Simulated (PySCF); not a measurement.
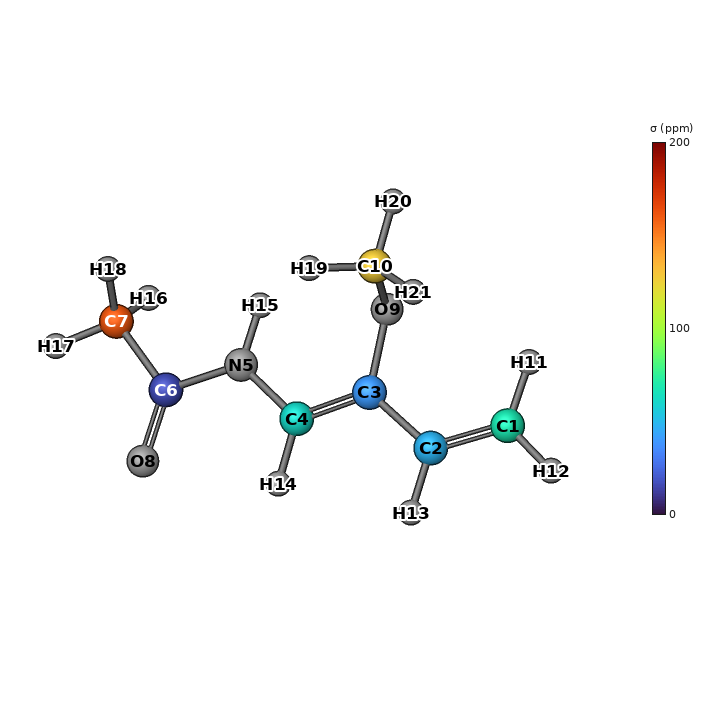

Atoms are coloured by their isotropic NMR shieldings (C only, the others grey). Computed geometry: PBE0-D3(BJ)/def2-SVP optimisation. No frequency run is at hand to confirm it as a minimum. Method: GIAO PBE0/pcSseg-1 NMR shielding, non-relativistic, IEF-PCM cyclohexane (PySCF 2.14.0).

Give the isotropic NMR shieldings of the C atoms atom by atom.

```json
{"atom": "C1", "σ (ppm)": "68.2"}
{"atom": "C2", "σ (ppm)": "47.8"}
{"atom": "C3", "σ (ppm)": "40.2"}
{"atom": "C4", "σ (ppm)": "61.4"}
{"atom": "C6", "σ (ppm)": "17.1"}
{"atom": "C7", "σ (ppm)": "160.7"}
{"atom": "C10", "σ (ppm)": "126.7"}
```

Time and hardware: the PBE0/pcSseg-1 NMR shielding run behind this (21 atoms in its input) took 74 s on one thread of Arm Neoverse N1, with a peak memory of 1.2 GiB. The host was shared with other jobs, which can slow a run.
